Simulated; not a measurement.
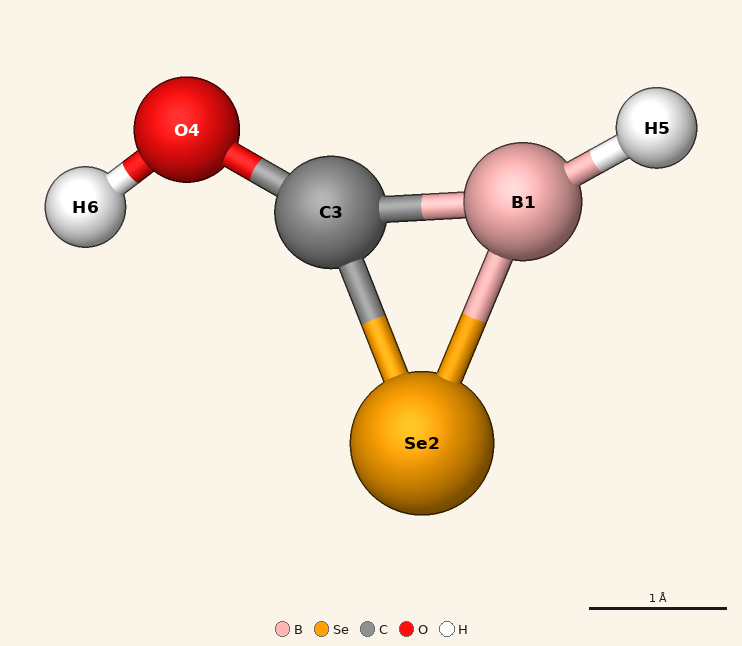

Orthographic view with a scale bar. State: charge +1, singlet. The geometry was computed by an optimisation with PBE0-D4/def2-TZVP. No frequency run is at hand to confirm it as a minimum.

Reconstruct the coordinates (Å) as seen: x to the right, y up, z towards the viewer, origin at the mean of the atomic positions.

```xyz
6
CH2BOSe
B    1.14   0.14   0.38
Se   0.40  -1.64   0.07
C   -0.27   0.06  -0.09
O   -1.33   0.67  -0.41
H    2.12   0.68   0.73
H   -2.07   0.10  -0.68
```

Run time: the PBE0-D4/def2-TZVP run behind this (6 atoms in its input) took 11 s on 2 threads of AMD EPYC 9R45. The host was shared with other jobs. The program was a development build.
